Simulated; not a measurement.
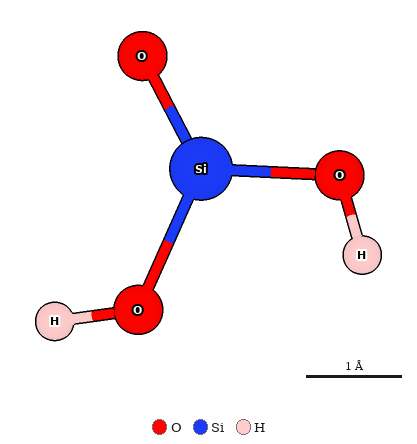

*The input geometry (ball-and-stick view, seen at a tilt).*

Bond lengths as drawn: H–O 0.96 to 0.97 Å and O–Si 1.52 to 1.64 Å.

Run report: SiH2O3, single-point calculation

The run: single-point calculation of SiH2O3. Method and program: wB97M-V/def2-SVP, RKS.

The geometry was optimised with wB97X-V/def2-SVP.

Input:
```yaml
crystal:
  periodic: [false, false, false]
  atoms:
    - {symbol: O, position_ang: [-1.579318, 0.167202, 1.305932]}
    - {symbol: Si, position_ang: [-0.418118, 0.496954, 0.382970]}
    - {symbol: O, position_ang: [1.181159, 0.423876, 0.736456]}
    - {symbol: O, position_ang: [-0.494512, 0.997191, -1.164972]}
    - {symbol: H, position_ang: [1.396219, 0.137817, 1.633603]}
    - {symbol: H, position_ang: [0.345769, 1.161361, -1.609990]}
basis:
  gaussian: {orbitals: def2-SVP}
hamiltonian: {xc: {name: wB97M-V}}
```

Machine: 1 thread of Arm Neoverse V2, 24 GiB of memory available, shared host.

Command:
```bash
dft run input.yaml --threads 1 --pin off --max-ram 3480MiB --events-out events.jsonl --progress --plain --runs-dir runs
```

The program's output:
```
Functional definition: wB97M-V
  name "wB97M-V"
  parameter omega = 0.3/bohr
  parameter cx = 0.15
  parameter cx01 = 1.007
  parameter cx10 = 0.259
  parameter css00 = 0.443
  parameter css04 = -1.437
  parameter css10 = -4.535
  parameter css20 = -3.390
  parameter css43 = 4.278
  parameter cos00 = 1.000
  parameter cos10 = 1.358
  parameter cos20 = 2.924
  parameter cos21 = -8.812
  parameter cos60 = -1.390
  parameter cos61 = 9.142
  parameter b = 6.0
  parameter c = 0.01
  gx(w, u) = 1 - cx + cx01*u + cx10*w
  gss(w, u) = css00 + css04*u^4 + css10*w + css20*w^2 + css43*w^4*u^3
  gos(w, u) = cos00 + cos10*w + (cos20 + cos21*u)*w^2 + (cos60 + cos61*u)*w^6
  exchange = spin_sum(e_x_unif_sr(omega)*gx(b97_w, b97_u_x)) + cx*exact_x_sr(omega) + exact_x_lr(omega)
  correlation = spin_sum(e_c_pw_mod_same_spin*gss(b97_w, b97_u_same))
      + integral(e_c_pw_mod_opposite_spin*gos(b97_w_opposite, b97_u_opposite)) + vv10(b, c)
655 factors; integrals over basis functions are off by at most 7.6e-4 eV
178 factors; integrals over basis functions are off by at most 8.6e-6 eV
mean field evaluation 1: about -14034.8387 eV, gradient 7.1e1 eV
mean field evaluation 2: about -14029.7601 eV, gradient 8.9e1 eV
mean field evaluation 4: about -14044.0045 eV, gradient 2.6e0 eV
mean field evaluation 8: about -14044.0607 eV, gradient 1.2e-1 eV
mean field evaluation 16: about -14044.0607 eV, gradient 5.8e-5 eV
mean field -14044.06074396 eV, -516.1097129344 hartree, gradient 5.8e-5 eV, S^2 0.000000; 0 other end points of the search recorded, 0 dependent functions left out
reference -14044.06077465 eV, -516.1097140621 hartree; 20, 20 occupied and 50, 50 virtual orbitals, 655 factors
Total energy: -14044.06077465 eV, -516.1097140621 hartree
```

Summary:

| quantity | value |
| --- | --- |
| outcome | converged |
| total energy | −516.109714 hartree |
| basis functions | 70 |
| SCF solution under orbital rotations | stable |
| wall time | 6 s |
| peak memory | 0.17 GiB |
